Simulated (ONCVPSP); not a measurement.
# An ONCV potential for Hg, from input to tests

Task: generate the file, and judge it by its errors in other configurations, its logarithmic derivatives, its ghosts and its cutoff.

Method: ONCVPSP 4.0.1, LDA (Perdew-Zunger), scalar-relativistic.

## (1) The atom and the settings

Typed settings, in words:

- element: mercury (Hg, Z = 80)
- type: optimised norm-conserving Vanderbilt (ONCV)
- frozen core: [Kr] 4d10 4f14 5s2
- valence charge: 18
- reference configuration: 5p6 5d10 6s2
- partial waves: 6s: rc 2.35 bohr, ncon 4, nbas 7, qcut 2.3 1/bohr, 2 projectors, debl 2.8 Ha; 5p: rc 1.55 bohr, ncon 4, nbas 8, qcut 11 1/bohr, local; 5d: rc 1.55 bohr, ncon 4, nbas 7, qcut 5.4 1/bohr, 2 projectors, debl 3.6 Ha
- local potential: the p channel
- core correction: Teter function, fcfact 2.25, rcfact 1.25

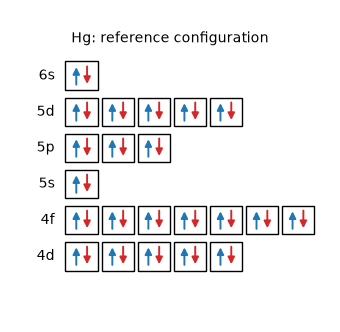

The outer shells as boxes. The arrows follow Hund's rule for the drawing; the calculation itself is spin-unpolarised.

An earlier all-electron run gives the scale for the radii.

All-electron outer shells of the reference configuration (LDA (Perdew-Zunger), scalar-relativistic, ld1.x):

```csv
shell,level (eV),outermost node (bohr),outermost maximum (bohr)
4f,-96.34,–,0.37
5p,-66.76,0.51,0.92
5d,-10.07,0.55,1.17
6s,-7.13,1.08,2.21
6p,-1.19,1.27,3.26
```

## (2) Generating the potential

Input file Hg.dat:

```
# ATOM AND REFERENCE CONFIGURATION
# atsym  z   nc   nv     iexc    psfile
  Hg 80.00   11    3        3      upf
#
#   n    l    f
    1    0    2.00
    2    0    2.00
    2    1    6.00
    3    0    2.00
    3    1    6.00
    3    2   10.00
    4    0    2.00
    4    1    6.00
    4    2   10.00
    4    3   14.00
    5    0    2.00
    5    1    6.00
    5    2   10.00
    6    0    2.00
#
# PSEUDOPOTENTIAL AND OPTIMIZATION
# lmax
    2
#
#   l,   rc,      ep,       ncon, nbas, qcut
    0    2.35    0.00    4    7    2.30
    1    1.55    0.00    4    8   11.00
    2    1.55    0.00    4    7    5.40
#
# LOCAL POTENTIAL
# lloc, lpopt,  rc(5),   dvloc0
    1    5    1.55    0.00
#
# VANDERBILT-KLEINMAN-BYLANDER PROJECTORs
# l, nproj, debl
    0    2    2.80
    1    0    2.40
    2    2    3.60
#
# MODEL CORE CHARGE
# icmod, fcfact, rcfact
    3    2.25    1.25
#
# LOG DERIVATIVE ANALYSIS
# epsh1, epsh2, depsh
   -4.00    5.00    0.02
#
# OUTPUT GRID
# rlmax, drl
    6.00    0.01
#
# TEST CONFIGURATIONS
# ncnf
    4
# nvcnf
#   n    l    f
    3
    5    1    6.00
    5    2   10.00
    6    0    1.00
#
    3
    5    1    6.00
    5    2   10.00
    6    0    0.00
#
    3
    5    1    6.00
    5    2    9.00
    6    0    0.00
#
    4
    5    1    6.00
    5    2   10.00
    6    0    1.00
    6    1    1.00
#
```

Command:

```console
oncvpsp.x < Hg.dat > Hg.out
```

The output, Hg.out (without the consistency checks and plot data):

```text
ONCVPSP  (Optimized Norm-Conservinng Vanderbilt PSeudopotential)
scalar-relativistic version 4.0.1

#   n    l    f        energy (Ha)
    1    0    2.00    -3.0546725E+03
    2    0    2.00    -5.4143269E+02
    2    1    6.00    -4.6700705E+02
    3    0    2.00    -1.2847140E+02
    3    1    6.00    -1.0697498E+02
    3    2   10.00    -8.4339185E+01
    4    0    2.00    -2.8221965E+01
    4    1    6.00    -2.1173320E+01
    4    2   10.00    -1.2814246E+01
    4    3   14.00    -3.5402334E+00
    5    0    2.00    -4.3569966E+00
    5    1    6.00    -2.4533781E+00
    5    2   10.00    -3.7000232E-01
    6    0    2.00    -2.6219451E-01

Reference configufation results
  iterations    27
  all-electron total energy (Ha)   -1.96119834D+04

Begin loop to  construct optimized pseudo wave functions
and semi-local pseudopoentials for all angular momenta

   Wellstate for l =  0  n =  8
     eigenvalue =   2.5378
     asymptotic potential =   3.0378
     half-point radius =  3.8680

Calculating optimized projector #   1

 for l=   0

    Fraction of norm inside rc  0.418533
    Optimizing pswf for qcut=   2.30 a_B^-1,  ecut=   2.64 Ha
    Residual kinetic energy error=  1.53D-02 Ha

    Energy error per electron        Cutoff
         Ha          eV             Ha
         0.01000     0.27211        3.09
         0.00100     0.02721       16.91
         0.00010     0.00272       21.74
         0.00001     0.00027       27.40

Calculating optimized projector #   2

 for l=   0

    Fraction of norm inside rc  0.149852
    Optimizing pswf for qcut=   2.30 a_B^-1,  ecut=   2.64 Ha
    Residual kinetic energy error=  3.03D-01 Ha

    Energy error per electron        Cutoff
         Ha          eV             Ha
         0.01000     0.27211       10.96
         0.00100     0.02721       24.75
         0.00010     0.00272       29.19
         0.00001     0.00027       32.47

Calculating optimized projector #   1

 for l=   1

    Fraction of norm inside rc  0.916636
    Optimizing pswf for qcut=  10.99 a_B^-1,  ecut=  60.35 Ha
    Residual kinetic energy error=  2.98D-08 Ha

    Energy error per electron        Cutoff
         Ha          eV             Ha
         0.01000     0.27211       23.57
         0.00100     0.02721       33.83
         0.00010     0.00272       41.19
         0.00001     0.00027       46.78

   Wellstate for l =  2  n =  7
     eigenvalue =   3.2300
     asymptotic potential =   3.7300
     half-point radius =  3.0724

Calculating optimized projector #   1

 for l=   2

    Fraction of norm inside rc  0.614795
    Optimizing pswf for qcut=   5.41 a_B^-1,  ecut=  14.65 Ha
    Residual kinetic energy error=  2.04D-02 Ha

    Energy error per electron        Cutoff
         Ha          eV             Ha
         0.01000     0.27211       16.63
         0.00100     0.02721       55.88
         0.00010     0.00272       70.31
         0.00001     0.00027       82.40

Calculating optimized projector #   2

 for l=   2

    Fraction of norm inside rc  0.091088
    Optimizing pswf for qcut=   5.41 a_B^-1,  ecut=  14.65 Ha
    Residual kinetic energy error=  3.01D-02 Ha

    Energy error per electron        Cutoff
         Ha          eV             Ha
         0.01000     0.27211       17.10
         0.00100     0.02721       29.02
         0.00010     0.00272       55.17
         0.00001     0.00027       91.31

Construct Vanderbilt / Kleinmman-Bylander projectors

B matrix Hermiticity error, ll=   0
   1   2   -2.0524E-04

  Orthonormal projector coefficients  8.6311E+00  1.6157E+00

B matrix Hermiticity error, ll=   2
   1   2   -5.2884E-04

  Orthonormal projector coefficients -4.5773E+00  6.1585E-01

Model core correction analysis
  based on d2Exc/dn_idn_j

d2excae - all-electron derivatives

   -2.317437D-02   -1.568600D-02   -2.739237D-03
   -1.568568D-02   -1.643845D-02   -8.901143D-03
   -2.739143D-03   -8.900642D-03   -2.165764D-02

d2excps - pseudofunction derivatives with no core correction

   -3.577020D-02   -2.063331D-02   -3.591601D-03
   -2.063390D-02   -1.925065D-02   -9.654348D-03
   -3.591608D-03   -9.653254D-03   -2.165492D-02

rms 2nd derivative error    4.922861E-03

rmatch, rhocmatch    0.8251   17.9492

Teter function model core charge with specified parameters

d2excps - pseudofunction derivatives with core correction

   -2.990359D-02   -1.880575D-02   -3.394780D-03
   -1.880616D-02   -1.853193D-02   -9.585145D-03
   -3.394764D-03   -9.584050D-03   -2.164663D-02

rms 2nd derivative error    2.807329E-03

Pseudoatom total energy -117.337413

Diagnostic tests using Vanderbilt-Kleinman-Bylander pseudopotentials
  1 or more projectors used as specified by nproj input data

   l    rcore       rmatch      e in        delta e   norm test  slope test

   0   2.3504263   2.4217904  -0.2621945  -0.0000011   1.0000217   1.0000317
   0   2.3504263   2.4217904   2.5378055   0.0000360   0.9999013   0.9999013

   1   1.5555572   1.6027872  -2.4533781  -0.0000021   0.9999969   1.0000008

   2   1.5555572   1.6027872  -0.3700023  -0.0000277   1.0002332   1.0001990
   2   1.5555572   1.6027872   3.2299977   0.0000806   1.0003019   1.0003019

 Testing for bound ghosts
   n   l    E NL Schr. Eq   E Basis Diag.   E Cutoff

   1   0       -0.262196       -0.260449     33.84

   3   2       -0.370030       -0.367320    106.64

 Testing for highly-localized positive-energy ghosts
       l    <radius>/rc     E Basis Diag.   E Cutoff

       0        0.245599        2.082641     33.84  WARNING - GHOST(+)

Test configuration 0

   n   l     f        eae           eps        diff
   1   0  2.0000-3054.67254090
   2   0  2.0000 -541.43269213
   2   1  6.0000 -467.00705068
   3   0  2.0000 -128.47139720
   3   1  6.0000 -106.97498039
   3   2 10.0000  -84.33918468
   4   0  2.0000  -28.22196513
   4   1  6.0000  -21.17331960
   4   2 10.0000  -12.81424586
   4   3 14.0000   -3.54023344
   5   0  2.0000   -4.35699656
   5   1  6.0000   -2.45337811   -2.45338019   -2.08D-06
   5   2 10.0000   -0.37000232   -0.37002999   -2.77D-05
   6   0  2.0000   -0.26219451   -0.26219561   -1.10D-06

    Total energies and differences
      AE_ref= -1.96119834D+04  AE_tst= -1.96119834D+04  dif=  0.00D+00
      PS_ref= -1.17337413D+02  PS_tst= -1.17337413D+02  dif= -4.26D-14
      PSP excitation error=  4.26D-14

Test configuration 1

   n   l     f        eae           eps        diff
   1   0  2.0000-3055.00897232
   2   0  2.0000 -541.76654232
   2   1  6.0000 -467.34096335
   3   0  2.0000 -128.80584387
   3   1  6.0000 -107.30942992
   3   2 10.0000  -84.67339151
   4   0  2.0000  -28.55678498
   4   1  6.0000  -21.50814349
   4   2 10.0000  -13.14900753
   4   3 14.0000   -3.87505010
   5   0  2.0000   -4.69270049
   5   1  6.0000   -2.78995217   -2.78865715    1.30D-03
   5   2 10.0000   -0.70192625   -0.70182546    1.01D-04
   6   0  1.0000   -0.55533044   -0.55559013   -2.60D-04

    Total energies and differences
      AE_ref= -1.96119834D+04  AE_tst= -1.96115774D+04  dif=  4.06D-01
      PS_ref= -1.17337413D+02  PS_tst= -1.16931164D+02  dif=  4.06D-01
      PSP excitation error= -2.50D-04

Test configuration 2

   n   l     f        eae           eps        diff
   1   0  2.0000-3055.38572777
   2   0  2.0000 -542.13973301
   2   1  6.0000 -467.71424793
   3   0  2.0000 -129.17954790
   3   1  6.0000 -107.68313660
   3   2 10.0000  -85.04681127
   4   0  2.0000  -28.93076958
   4   1  6.0000  -21.88210696
   4   2 10.0000  -13.52285810
   4   3 14.0000   -4.24888491
   5   0  2.0000   -5.06669775
   5   1  6.0000   -3.16434101   -3.16147951    2.86D-03
   5   2 10.0000   -1.06838216   -1.06827650    1.06D-04

    Total energies and differences
      AE_ref= -1.96119834D+04  AE_tst= -1.96108646D+04  dif=  1.12D+00
      PS_ref= -1.17337413D+02  PS_tst= -1.16217615D+02  dif=  1.12D+00
      PSP excitation error= -1.00D-03

Test configuration 3

   n   l     f        eae           eps        diff
   1   0  2.0000-3055.95058797
   2   0  2.0000 -542.70636514
   2   1  6.0000 -468.28086544
   3   0  2.0000 -129.74361333
   3   1  6.0000 -108.24718835
   3   2 10.0000  -85.61137011
   4   0  2.0000  -29.49308267
   4   1  6.0000  -22.44423958
   4   2 10.0000  -14.08484199
   4   3 14.0000   -4.81007480
   5   0  2.0000   -5.61790513
   5   1  6.0000   -3.70614402   -3.70330127    2.84D-03
   5   2  9.0000   -1.57144955   -1.57099900    4.51D-04

    Total energies and differences
      AE_ref= -1.96119834D+04  AE_tst= -1.96095485D+04  dif=  2.43D+00
      PS_ref= -1.17337413D+02  PS_tst= -1.14901460D+02  dif=  2.44D+00
      PSP excitation error= -1.07D-03

Test configuration 4

   n   l     f        eae           eps        diff
   1   0  2.0000-3054.75393164
   2   0  2.0000 -541.51258673
   2   1  6.0000 -467.08692609
   3   0  2.0000 -128.55184439
   3   1  6.0000 -107.05542020
   3   2 10.0000  -84.41946865
   4   0  2.0000  -28.30271504
   4   1  6.0000  -21.25406776
   4   2 10.0000  -12.89495057
   4   3 14.0000   -3.62097296
   5   0  2.0000   -4.43823241
   5   1  6.0000   -2.53497007   -2.52676918    8.20D-03
   5   2 10.0000   -0.44786344   -0.44177704    6.09D-03
   6   0  1.0000   -0.31943398   -0.31534106    4.09D-03
   6   1  1.0000   -0.08391116   -0.08682388   -2.91D-03

    Total energies and differences
      AE_ref= -1.96119834D+04  AE_tst= -1.96117569D+04  dif=  2.26D-01
      PS_ref= -1.17337413D+02  PS_tst= -1.17116745D+02  dif=  2.21D-01
      PSP excitation error=  5.82D-03
```

Wall time 5.1 s (1 thread, shared host).

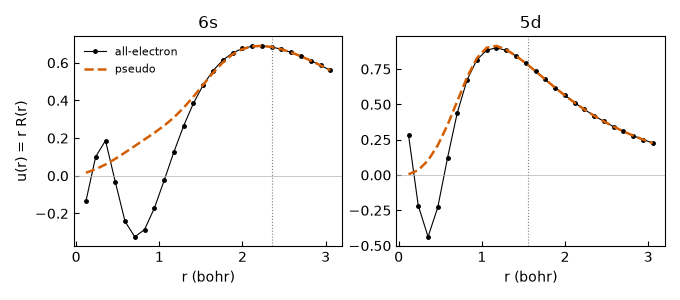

Bound waves of the atom and their pseudo partners (6s, 5d), with the matching radii dotted. The curves join 26 sampled radii, too few to resolve the innermost nodes.

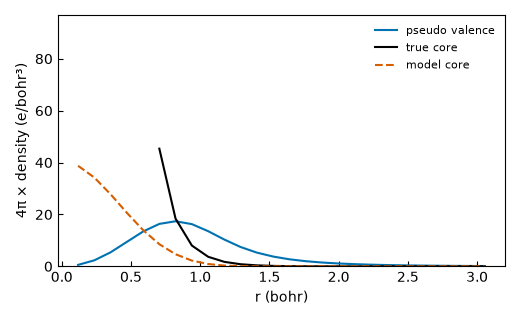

Valence density, true core and model core. The true core is left out near the nucleus, where the program caps it.

## (3) The configuration tests of the same run

The tests as a table, with energies relative to 5p6 5d10 6s2.

```csv
valence configuration,charge,ΔE all-electron (eV),error AE − PS (meV)
5p6 5d10 6s1,+1,11.048,-6.8
5p6 5d10 6s0,+2,30.444,-27
5p6 5d9 6s0,+3,66.257,-29
5p6 5d10 6s1 6p1,0,6.163,+158
```

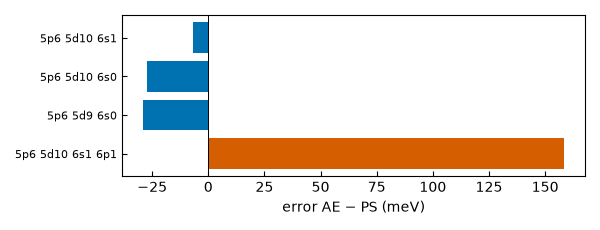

Error of the potential in each test configuration.

## (4) Logarithmic derivatives

Taken from the files of the generation run. The phase is arctan(r·R′/R) of the radial function R, unwrapped, with energies in Ha. A pole is an energy at which the radial function vanishes at the test radius. The pseudo phase is shifted by a multiple of π to meet the all-electron one at the reference energy. Levels narrower than the energy grid can be missing from the poles. The last column is the largest difference on the grid between −0.5 and +0.5 Ha.

```tsv
channel	radius (bohr)	reference (Ha)	poles AE	poles PS	window around the reference with phases within 0.05 rad (Ha)	largest difference near zero (rad)
s	2.38	-0.26	1.04	1.03, 2.09	below 2.0	0.001
p	1.57	-2.45	-1.76	-1.78	below 0.2	0.057
d	1.57	-0.37	1.25	1.25	the whole range	0.000
```

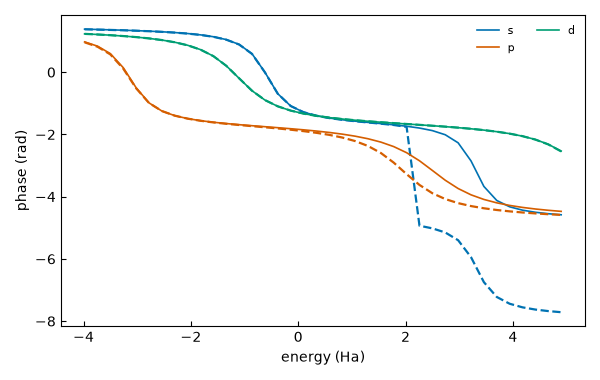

All-electron (solid) and pseudo (dashed) phases against energy.

## (5) Convergence and ghost test

From the same output: the cutoffs (Ha) at which the residual kinetic energy of the hardest occupied pseudo-wave falls to 1 and 0.1 mHa per electron are 56 Ha and 70 Ha.

The program's own ghost test: no bound ghost flagged; GHOST(+) flagged for s at 56.7 eV.

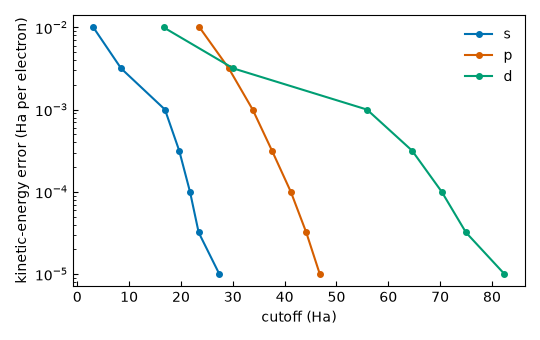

Convergence profile of the first projector's wave in each channel.

## (6) What came out

| quantity | value |
| --- | --- |
| cutoffs for 1 and 0.1 mHa per electron, occupied waves | 56 Ha and 70 Ha |
| bound ghosts | none found |
| GHOST(+) flags | s at 57 eV |
| largest test error (AE − PS) | +158 meV, for 5p6 5d10 6s1 6p1 |
| largest phase difference near zero energy, channels read | 0.057 rad |
| rms error of d²Exc/dn², without and with the model core | 4.92 and 2.81 mHa |

The worst unpolarised test, 5p6 5d10 6s1 6p1, is off by 158 meV on 6.2 eV; by total energies transferability rates as poor. It counts as hard, with 56 Ha needed at the looser tolerance. At the looser tolerance the 5d wave is the slowest; 5p needs 34 Ha. It is free of bound ghosts as far as tested. Near zero energy the largest phase difference among the channels read is 0.06 rad, in the p channel. The program also flags highly localised states, GHOST(+) (s). These are tests on the free atom; a crystal test is still owed.
